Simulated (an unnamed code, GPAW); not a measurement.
## A Ga chain with an S atom bridging one bond: relaxation, then transmission at several levels

How well does a Ga chain with an S atom bridging one bond conduct once its atoms have relaxed, and how much do cheaper levels lose?

Calculated with GPAW 26.7.0 and the unnamed code; unnamed-code plane waves; relaxation of the junction with the lead ends held; PAW set soft_1, in the first sound run; inputs show where later runs differ.

### Step 1. The starting structure

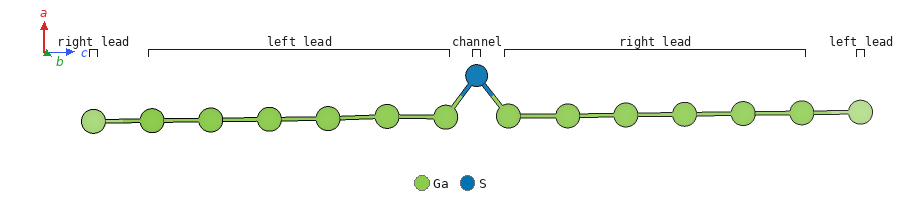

The cell as given, from the side, with the c axis across the page (gallium green, sulfur blue). Some periodic images of atoms are drawn too.

The cell holds 13 atoms: 12 Ga and 1 S. Its edges and angles: a = 9.000 Å, b = 9.000 Å, c = 30.800 Å, α = 90.0°, β = 90.0°, γ = 90.0°. Regions: left lead, 6 atoms (6 Ga); channel, 1 atom (1 S); right lead, 6 atoms (6 Ga). Vacuum lies along a and b. The structure is stacked along c, and the current runs across the ab planes.

As a file:

```cif
data_structure
_symmetry_space_group_name_H-M 'P 1'
_symmetry_Int_Tables_number 1
_cell_length_a 9.0000
_cell_length_b 9.0000
_cell_length_c 30.8000
_cell_angle_alpha 90.000
_cell_angle_beta 90.000
_cell_angle_gamma 90.000
_cell_volume 2494.80
loop_
_atom_site_label
_atom_site_type_symbol
_atom_site_fract_x
_atom_site_fract_y
_atom_site_fract_z
_atom_site_occupancy
Ga1 Ga 0.50000 0.50000 0.04140 1
Ga2 Ga 0.50000 0.50000 0.12419 1
Ga3 Ga 0.50000 0.50000 0.20698 1
Ga4 Ga 0.50000 0.50000 0.28977 1
Ga5 Ga 0.50609 0.48974 0.37350 1
Ga6 Ga 0.50023 0.50439 0.45573 1
S7 S 0.69772 0.50011 0.49950 1
Ga8 Ga 0.50193 0.50144 0.54430 1
Ga9 Ga 0.49918 0.50240 0.62812 1
Ga10 Ga 0.50000 0.50000 0.71023 1
Ga11 Ga 0.50000 0.50000 0.79302 1
Ga12 Ga 0.50000 0.50000 0.87581 1
Ga13 Ga 0.50000 0.50000 0.95860 1
```

### Step 2. Relaxation

Transmission follows bond lengths closely, so the atoms between the held lead ends are relaxed first, from a slightly shaken start that lets symmetry break.

Contents of input.yaml:

```yaml
crystal:
  lattice:
    - [9.0, 0.0, 0.0]
    - [0.0, 9.0, 0.0]
    - [0.0, 0.0, 30.8]
  atoms:
    - { symbol: Ga, position: [0.5, 0.5, 0.0413961039] }
    - { symbol: Ga, position: [0.5, 0.5, 0.1241883117] }
    - { symbol: Ga, position: [0.5, 0.5, 0.2069805195] }
    - { symbol: Ga, position: [0.5, 0.5, 0.2897727273] }
    - { symbol: Ga, position: [0.5060891885, 0.4897388936, 0.3734981143] }
    - { symbol: Ga, position: [0.5002321241, 0.5043941667, 0.4557327558] }
    - { symbol: S, position: [0.6977208901, 0.5001058125, 0.4994971791] }
    - { symbol: Ga, position: [0.5019349497, 0.5014403562, 0.5442952863] }
    - { symbol: Ga, position: [0.4991756539, 0.5023981356, 0.628121087] }
    - { symbol: Ga, position: [0.5, 0.5, 0.7102272727] }
    - { symbol: Ga, position: [0.5, 0.5, 0.7930194805] }
    - { symbol: Ga, position: [0.5, 0.5, 0.8758116883] }
    - { symbol: Ga, position: [0.5, 0.5, 0.9586038961] }
kpoints:
  mp_grid: { grid: [1, 1, 3] }
hamiltonian:
  xc: pbe
  pseudopotentials: { kind: paw, paw: { folder: soft_1 } }
scf:
  occupations: { method: fermi_dirac, width: 0.1 }
relax:
  f_tol: 0.03
  max_steps: 80
  constraints: [{ sites: [0, 1, 2, 3, 9, 10, 11, 12] }]
```

Command:

```bash
dft run input.yaml --threads 4 --pin off --max-ram 8192MiB --backend cpu --events-out ev --progress --plain --runs-dir out
```

Numbers of over 12 decimals in the logs are rounded to 6 here.

What it wrote:

```text
Engine: dft, aarch64-unknown-linux-gnu
Pseudopotentials: kind: paw
Pseudopotential: Ga, paw, valence charge 13, recommended cutoff 420 eV (normal), soft_1/Ga.paw
Pseudopotential: S, paw, valence charge 6, recommended cutoff 420 eV (normal), soft_1/S.paw
Functional definition: PBE
  parameter kappa = 0.804
  parameter beta = 0.066725
  exchange = pbe_x(kappa = kappa, mu = beta*pi^2/3)
  correlation = pbe_c(beta = beta)
Crystal: 13 atoms, lattice volume = 2494.800 Å³
Basis set: ecut = 420 eV, 48675 PW (Γ), exchange–correlation on 128×128×432 points (8 copies of the dense FFT grid, shifted against one another)
Bands: 98, of which v1, the nominal top of the filled ones, is band 81 counted from 1 (80 counted from 0)
Symmetry: 1 space group operations
Space group: P1 (ITA 1), of the structure as read, at distance tolerance 1.4e-4 Å
k-points: 2 of 3 (time reversal used)
Non-local potential: Ga, projectors of the file, l = 0: 2, l = 1: 2, l = 2: 3, l = 3: 1
Non-local potential: S, projectors of the file, l = 0: 2, l = 1: 2, l = 2: 1
PAW form: soft (Blöchl's): semilocal exchange-correlation on the pseudo side does not see the compensation charge
PAW one-centre angular grid: Ga, 590 points (default); XC on 64 Gauss nodes
PAW one-centre angular grid: S, 110 points (default); XC on 64 Gauss nodes
Initial density: superposition of atomic densities (neutral atoms: chi_scale 0, normalization atom)
Initial wavefunctions: pseudopotential atomic-orbital guess
Functional: x = pbe(κ = 0.804, μ = 0.219515), c = pbe(β = 0.066725)
SCF iter   1: F=—  HF=-46286.095262 eV  |F-HF|=—  |Δ(HF+E_count)|=         —  Δρ=1.02e-2  dr2=6.44e0  ethr=3.10e-3  ⟨swp⟩=6.5  Hψ=822  notcnv=0
preconditioner: auto → LDOS  [metal: Δε(μ)=0.128 eV  Ē_g=13.660 eV  σ=0.100 eV  W_gap=0.29  n_scr=228 (ndim 8)  ℏωp=9.5 eV  f_vac=0.713  D(μ)=21.06/eV (n_scr^D=76)  β→1.0]
SCF iter   2: F=—  HF=-46284.754746 eV  |F-HF|=—  |Δ(HF+E_count)|=    1.34e0  Δρ=6.92e-3  dr2=2.51e0  ethr=3.10e-3  ⟨swp⟩=4.5  Hψ=444  notcnv=0
SCF iter   3: F=—  HF=-46284.410654 eV  |F-HF|=—  |Δ(HF+E_count)|=   3.44e-1  Δρ=1.69e-3  dr2=2.08e-1  ethr=1.55e-3  ⟨swp⟩=3.5  Hψ=456  notcnv=0
SCF iter   4: F=—  HF=-46284.399737 eV  |F-HF|=—  |Δ(HF+E_count)|=   1.09e-2  Δρ=1.07e-3  dr2=4.88e-2  ethr=1.28e-4  ⟨swp⟩=2.0  Hψ=422  notcnv=0
SCF iter   5: F=—  HF=-46284.389291 eV  |F-HF|=—  |Δ(HF+E_count)|=   1.04e-2  Δρ=4.85e-4  dr2=1.80e-2  ethr=3.01e-5  ⟨swp⟩=2.0  Hψ=359  notcnv=0
SCF iter   6: F=—  HF=-46284.387373 eV  |F-HF|=—  |Δ(HF+E_count)|=   1.92e-3  Δρ=1.87e-4  dr2=4.88e-3  ethr=1.11e-5  ⟨swp⟩=2.0  Hψ=350  notcnv=0
SCF iter   7: F=—  HF=-46284.387203 eV  |F-HF|=—  |Δ(HF+E_count)|=   1.71e-4  Δρ=8.67e-5  dr2=7.06e-4  ethr=3.01e-6  ⟨swp⟩=2.0  Hψ=228  notcnv=0
SCF iter   8: F=—  HF=-46284.387238 eV  |F-HF|=—  |Δ(HF+E_count)|=   3.54e-5  Δρ=3.96e-5  dr2=1.56e-4  ethr=4.36e-7  ⟨swp⟩=2.0  Hψ=225  notcnv=0
SCF iter   9: F=—  HF=-46284.387244 eV  |F-HF|=—  |Δ(HF+E_count)|=   6.40e-6  Δρ=2.23e-5  dr2=3.53e-5  ethr=9.61e-8  ⟨swp⟩=2.5  Hψ=320  notcnv=0
SCF iter  10: F=-46284.387234 eV  HF=-46284.387240 eV  |F-HF|=6.14e-6  |Δ(HF+E_count)|=   3.98e-6  Δρ=1.25e-5  dr2=7.96e-6  ethr=1.39e-8  ⟨swp⟩=4.0  Hψ=701  notcnv=0
SCF 1 converged in 10 iterations: F = -46284.387234 eV  dr2 = 7.96e-6
  greatest PAW one-centre occupation: 0.995 electrons in one spin orbital (limit 2), on the Ga atom at site 4 (counted from 0), in its partial waves of l = 2
relax step   1: F+E_penalty+E_count = -46284.38723422 eV  Δ(F+E_penalty+E_count) = +0.000e0 eV  max|allowed force component| = 1.166e0 eV/Å  Δτ_max = 0.0000 Å  (10 SCF iters, dr2 threshold 2.25e-5 eV, accepted)
Initial density: handed on by an earlier stage of this run
Initial wavefunctions: those handed on with the density
iter 1 solved again at ethr=1.36e-4 eV; its pass at ethr=3.10e-3 eV (dr2=2.20e-1 eV) is discarded
SCF iter   1: F=—  HF=-46284.642436 eV  |F-HF|=—  |Δ(HF+E_count)|=         —  Δρ=1.70e-3  dr2=2.19e-1  ethr=1.36e-4  ⟨swp⟩=1.0  Hψ=688  notcnv=0
preconditioner: auto → LDOS  [metal: Δε(μ)=0.134 eV  Ē_g=13.577 eV  σ=0.100 eV  W_gap=0.31  n_scr=228 (ndim 8)  ℏωp=9.5 eV  f_vac=0.736  D(μ)=21.24/eV (n_scr^D=84)  β→1.0]
SCF iter   2: F=—  HF=-46284.628417 eV  |F-HF|=—  |Δ(HF+E_count)|=   1.40e-2  Δρ=6.60e-4  dr2=1.90e-2  ethr=1.35e-4  ⟨swp⟩=2.0  Hψ=381  notcnv=0
SCF iter   3: F=—  HF=-46284.626605 eV  |F-HF|=—  |Δ(HF+E_count)|=   1.81e-3  Δρ=3.23e-4  dr2=7.44e-3  ethr=1.17e-5  ⟨swp⟩=2.0  Hψ=362  notcnv=0
SCF iter   4: F=—  HF=-46284.625787 eV  |F-HF|=—  |Δ(HF+E_count)|=   8.18e-4  Δρ=1.57e-4  dr2=2.83e-3  ethr=4.59e-6  ⟨swp⟩=2.0  Hψ=350  notcnv=0
SCF iter   5: F=—  HF=-46284.625560 eV  |F-HF|=—  |Δ(HF+E_count)|=   2.27e-4  Δρ=6.60e-5  dr2=2.81e-4  ethr=1.75e-6  ⟨swp⟩=2.0  Hψ=349  notcnv=0
SCF iter   6: F=-46284.625498 eV  HF=-46284.625549 eV  |F-HF|=5.11e-5  |Δ(HF+E_count)|=   1.07e-5  Δρ=2.43e-5  dr2=7.00e-5  ethr=5.24e-8  ⟨swp⟩=3.0  Hψ=758  notcnv=0
SCF 2 converged in 6 iterations: F = -46284.625498 eV  dr2 = 7.00e-5
  greatest PAW one-centre occupation: 0.995 electrons in one spin orbital (limit 2), on the Ga atom at site 8 (counted from 0), in its partial waves of l = 2
relax step   2: F+E_penalty+E_count = -46284.62549797 eV  Δ(F+E_penalty+E_count) = -2.383e-1 eV  max|allowed force component| = 4.833e-1 eV/Å  Δτ_max = 0.1957 Å  (6 SCF iters, dr2 threshold 8.50e-5 eV, accepted)
SCF iter   1: F=—  HF=-46284.775493 eV  |F-HF|=—  |Δ(HF+E_count)|=         —  Δρ=1.38e-3  dr2=2.13e-1  ethr=1.24e-3  ⟨swp⟩=5.0  Hψ=402  notcnv=0
preconditioner: auto → LDOS  [metal: Δε(μ)=0.137 eV  Ē_g=13.552 eV  σ=0.100 eV  W_gap=0.32  n_scr=228 (ndim 8)  ℏωp=9.5 eV  f_vac=0.735  D(μ)=20.62/eV (n_scr^D=74)  β→1.0]
SCF iter   2: F=—  HF=-46284.768396 eV  |F-HF|=—  |Δ(HF+E_count)|=   7.10e-3  Δρ=4.77e-4  dr2=1.67e-2  ethr=1.32e-4  ⟨swp⟩=2.0  Hψ=267  notcnv=0
SCF iter   3: F=—  HF=-46284.767771 eV  |F-HF|=—  |Δ(HF+E_count)|=   6.24e-4  Δρ=2.12e-4  dr2=2.76e-3  ethr=1.03e-5  ⟨swp⟩=2.0  Hψ=362  notcnv=0
SCF iter   4: F=—  HF=-46284.767732 eV  |F-HF|=—  |Δ(HF+E_count)|=   3.94e-5  Δρ=1.13e-4  dr2=1.36e-3  ethr=1.70e-6  ⟨swp⟩=2.0  Hψ=359  notcnv=0
SCF iter   5: F=—  HF=-46284.767623 eV  |F-HF|=—  |Δ(HF+E_count)|=   1.09e-4  Δρ=4.78e-5  dr2=1.54e-4  ethr=8.41e-7  ⟨swp⟩=3.0  Hψ=358  notcnv=0
SCF iter   6: F=—  HF=-46284.767616 eV  |F-HF|=—  |Δ(HF+E_count)|=   7.19e-6  Δρ=2.29e-5  dr2=6.69e-5  ethr=9.48e-8  ⟨swp⟩=2.0  Hψ=359  notcnv=0
SCF iter   7: F=-46284.767610 eV  HF=-46284.767615 eV  |F-HF|=5.03e-6  |Δ(HF+E_count)|=   5.75e-7  Δρ=9.65e-6  dr2=8.45e-6  ethr=9.01e-9  ⟨swp⟩=3.0  Hψ=749  notcnv=0
SCF 3 converged in 7 iterations: F = -46284.767610 eV  dr2 = 8.45e-6
relax step   3: F+E_penalty+E_count = -46284.76761039 eV  Δ(F+E_penalty+E_count) = -1.421e-1 eV  max|allowed force component| = 2.570e-1 eV/Å  Δτ_max = 0.1955 Å  (7 SCF iters, dr2 threshold 1.46e-5 eV, accepted)
[... from here on, the SCF cycles and remarks between the steps are left out ...]
relax step   4: F+E_penalty+E_count = -46284.85630979 eV  Δ(F+E_penalty+E_count) = -8.870e-2 eV  max|allowed force component| = 1.736e-1 eV/Å  Δτ_max = 0.1982 Å  (7 SCF iters, dr2 threshold 1.14e-5 eV, accepted)
relax step   5: F+E_penalty+E_count = -46284.89949314 eV  Δ(F+E_penalty+E_count) = -4.318e-2 eV  max|allowed force component| = 6.300e-2 eV/Å  Δτ_max = 0.1924 Å  (7 SCF iters, dr2 threshold 8.52e-6 eV, accepted)
relax step   6: F+E_penalty+E_count = -46284.91490467 eV  Δ(F+E_penalty+E_count) = -1.541e-2 eV  max|allowed force component| = 4.866e-2 eV/Å  Δτ_max = 0.2000 Å  (10 SCF iters, accepted)
relax step   7: F+E_penalty+E_count = -46284.92691872 eV  Δ(F+E_penalty+E_count) = -1.201e-2 eV  max|allowed force component| = 4.207e-2 eV/Å  Δτ_max = 0.1949 Å  (9 SCF iters, accepted)
relax step   8: F+E_penalty+E_count = -46284.93343755 eV  Δ(F+E_penalty+E_count) = -6.519e-3 eV  max|allowed force component| = 3.248e-2 eV/Å  Δτ_max = 0.1952 Å  (8 SCF iters, dr2 threshold 1.06e-6 eV, accepted)
relax step   9: F+E_penalty+E_count = -46284.93634634 eV  Δ(F+E_penalty+E_count) = -2.909e-3 eV  max|allowed force component| = 2.395e-2 eV/Å  Δτ_max = 0.1950 Å  (10 SCF iters, accepted)
relax step  10: F+E_penalty+E_count = -46284.93710983 eV  Δ(F+E_penalty+E_count) = -7.635e-4 eV  max|allowed force component| = 7.789e-3 eV/Å  Δτ_max = 0.0498 Å  (8 SCF iters, accepted)
relax step  11: F+E_penalty+E_count = -46284.93767876 eV  Δ(F+E_penalty+E_count) = -5.689e-4 eV  max|allowed force component| = 6.996e-3 eV/Å  Δτ_max = 0.0705 Å  (8 SCF iters, accepted)
SCF iter   1: F=—  HF=-46284.938489 eV  |F-HF|=—  |Δ(HF+E_count)|=         —  Δρ=4.22e-4  dr2=5.64e-3  ethr=3.36e-5  ⟨swp⟩=4.0  Hψ=501  notcnv=0
preconditioner: auto → LDOS  [metal: Δε(μ)=0.087 eV  Ē_g=13.593 eV  σ=0.100 eV  W_gap=0.21  n_scr=228 (ndim 8)  ℏωp=9.5 eV  f_vac=0.732  D(μ)=20.84/eV (n_scr^D=76)  β→1.0]
SCF iter   2: F=—  HF=-46284.938325 eV  |F-HF|=—  |Δ(HF+E_count)|=   1.64e-4  Δρ=2.46e-4  dr2=2.84e-3  ethr=3.48e-6  ⟨swp⟩=2.0  Hψ=401  notcnv=0
SCF iter   3: F=—  HF=-46284.937861 eV  |F-HF|=—  |Δ(HF+E_count)|=   4.63e-4  Δρ=4.53e-5  dr2=2.04e-4  ethr=1.75e-6  ⟨swp⟩=2.0  Hψ=363  notcnv=0
SCF iter   4: F=—  HF=-46284.937904 eV  |F-HF|=—  |Δ(HF+E_count)|=   4.28e-5  Δρ=1.95e-5  dr2=1.16e-5  ethr=1.26e-7  ⟨swp⟩=2.0  Hψ=362  notcnv=0
SCF iter   5: F=—  HF=-46284.938023 eV  |F-HF|=—  |Δ(HF+E_count)|=   1.19e-4  Δρ=1.53e-5  dr2=4.82e-6  ethr=7.19e-9  ⟨swp⟩=2.0  Hψ=371  notcnv=0
SCF iter   6: F=—  HF=-46284.938021 eV  |F-HF|=—  |Δ(HF+E_count)|=   2.29e-6  Δρ=2.47e-6  dr2=7.32e-7  ethr=2.97e-9  ⟨swp⟩=2.0  Hψ=361  notcnv=0
SCF iter   7: F=—  HF=-46284.938021 eV  |F-HF|=—  |Δ(HF+E_count)|=   2.92e-7  Δρ=1.25e-6  dr2=1.00e-7  ethr=4.52e-10  ⟨swp⟩=2.0  Hψ=238  notcnv=0
SCF iter   8: F=-46284.938021 eV  HF=-46284.938021 eV  |F-HF|=6.34e-9  |Δ(HF+E_count)|=   4.38e-9  Δρ=4.25e-7  dr2=1.69e-8  ethr=6.17e-11  ⟨swp⟩=4.0  Hψ=582  notcnv=0
SCF 12 converged in 8 iterations: F = -46284.938021 eV  dr2 = 1.69e-8
relax step  12: F+E_penalty+E_count = -46284.93802099 eV  Δ(F+E_penalty+E_count) = -3.422e-4 eV  max|allowed force component| = 7.352e-3 eV/Å  Δτ_max = 0.0867 Å  (8 SCF iters, accepted)
SCF converged after 8 iterations
Free energy (F): -46284.938021 eV
Harris-Foulkes:  -46284.938021 eV  (|F-HF|=6.34e-9)
Internal energy: -46284.278293 eV  (E = F + TS)
E sigma→0 (E₀):  -46284.608157 eV
Entropy (-TS):   -0.659728 eV (-50.748 meV/atom)
Fermi energy:    -2.535741 eV
--- Per-component energies (eV) ---
  E_band       = -2389.938849
  E_kinetic    = 1413.629663
  E_local      = -41429.270957  (includes V_loc(G=0)·N_el)
  E_nonlocal   = -1157.024986
  E_hartree    = 22100.491681
  E_xc         = -835.734589
  E_vxc        = -730.584231  (∫ρ·V_xc dr)
  E_paw        = -24393.032043  (= ΣΔE_a)
  E_vpaw       = -4687.671270  (= ΣTr[D̂ρ^β])
  E_aug_tail   = -0.002401  (compensation charges beyond the density's cutoff)
  E_ewald      = -1983.334661
  E_smearing   = -0.659728  (= −TS)
  E_closure    = 0.000000  (closes the sum)
  Σ components = -46284.938021   (vs F -46284.938021, Δ=0.00e0)
--- Forces (eV/Å), atoms counted from 1 ---
  atom   1  Ga    -0.00696800     0.00356776     0.02120235
  atom   2  Ga    -0.02282447     0.00042862     0.05069978
  atom   3  Ga     0.13701318    -0.01833587    -0.11223435
  atom   4  Ga    -0.10904910     0.01425941     0.10685861
  atom   5  Ga     0.00343529     0.00106531     0.00205435
  atom   6  Ga     0.00438425     0.00094769     0.00592863
  atom   7  S     -0.00735161     0.00002599    -0.00501238
  atom   8  Ga     0.00427180     0.00009352     0.00346745
  atom   9  Ga    -0.00593553     0.00097753    -0.00197716
  atom  10  Ga    -0.10433571     0.00972621    -0.11231168
  atom  11  Ga     0.13767050    -0.01415173     0.11492016
  atom  12  Ga    -0.02354371     0.00149418    -0.05142611
  atom  13  Ga    -0.00675332    -0.00008196    -0.02216711
  max |Σ_I F_I| component: 1.67e-5 eV/Å
--- Relaxed structure (12 steps of the walk, 12 accepted, 0 SCFs on fresh bases) ---
  F+E_penalty+E_count = -46284.93802099 eV   max|allowed force component| = 7.352e-3 eV/Å
  atoms:
    - { symbol: Ga, position: [0.5, 0.5, 0.041396] }
    - { symbol: Ga, position: [0.5, 0.5, 0.124188] }
    - { symbol: Ga, position: [0.5, 0.5, 0.206981] }
    - { symbol: Ga, position: [0.5, 0.5, 0.2897727273] }
    - { symbol: Ga, position: [0.632481, 0.479893, 0.368561] }
    - { symbol: Ga, position: [0.551711, 0.489537, 0.455295] }
    - { symbol: S, position: [0.757583, 0.483289, 0.499965] }
    - { symbol: Ga, position: [0.551686, 0.490473, 0.544598] }
    - { symbol: Ga, position: [0.633808, 0.484137, 0.631391] }
    - { symbol: Ga, position: [0.5, 0.5, 0.710227] }
    - { symbol: Ga, position: [0.5, 0.5, 0.793019] }
    - { symbol: Ga, position: [0.5, 0.5, 0.875812] }
    - { symbol: Ga, position: [0.5, 0.5, 0.958604] }
```

It took 1.9 min on 4 threads of Arm Neoverse V2, shared host; peak memory 2.6 GiB; 7.4 min of CPU time.

The steps of the relaxation:

```csv
step,energy less that of the first step (eV),largest force component (eV/Å)
1,0.0000,1.1659
2,-0.2383,0.4833
3,-0.3804,0.2570
4,-0.4691,0.1736
5,-0.5123,0.0630
6,-0.5277,0.0487
7,-0.5397,0.0421
8,-0.5462,0.0325
9,-0.5491,0.0239
10,-0.5499,0.0078
11,-0.5504,0.0070
12,-0.5508,0.0074
```

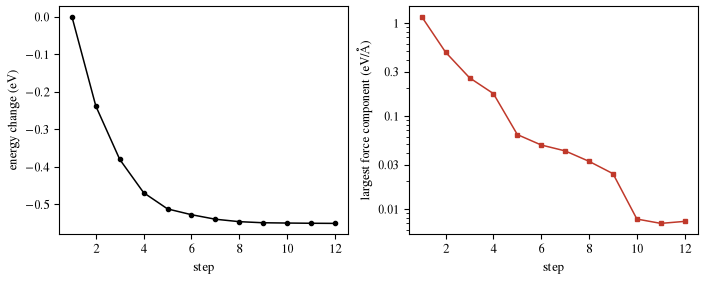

Energy and largest force along the relaxation.

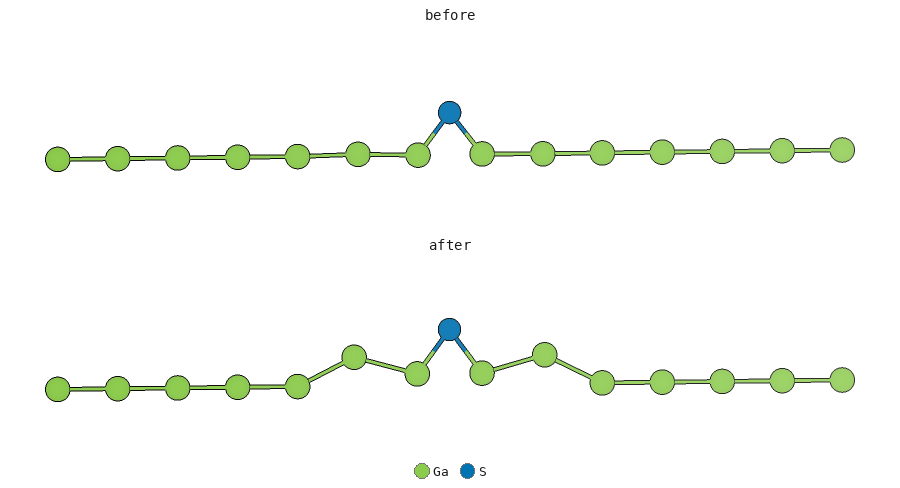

Before and after, at one scale.

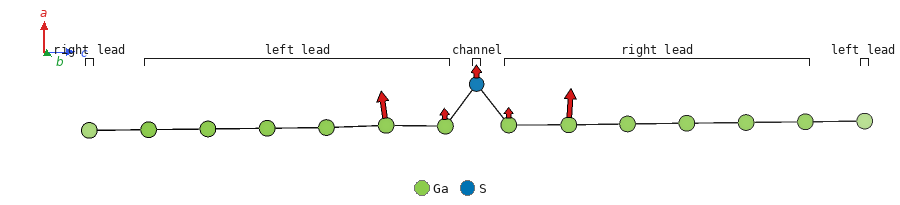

Displacements in the relaxation, scaled; the longest in the cell stands for 1.23 Å. Some periodic images of atoms are drawn too.

The atoms that moved most (Å):

```csv
atom,dx,dy,dz,length
Ga9,1.212,-0.164,0.101,1.227
Ga5,1.138,-0.089,-0.152,1.151
S7,0.539,-0.151,0.014,0.560
Ga6,0.463,-0.134,-0.013,0.482
Ga8,0.448,-0.099,0.009,0.459
```

Numbers from this step:

```
free energy         : -46284.9380 eV
smearing term TS    : 0.6597 eV
symmetry operations : 1
```

The relaxation lowered the energy of the cell by 0.551 eV.

[end of part 1 of 4]

[Logs are printed without paths, hosts, clocks, repeated set-up lines and the standing remarks that a program may print on its own settings, such as how far it seeks lower states.]

[Hosts, paths, dates, database ids (printed as entryN), source tags and the programs' standing remarks are cut or masked in the printed files.]
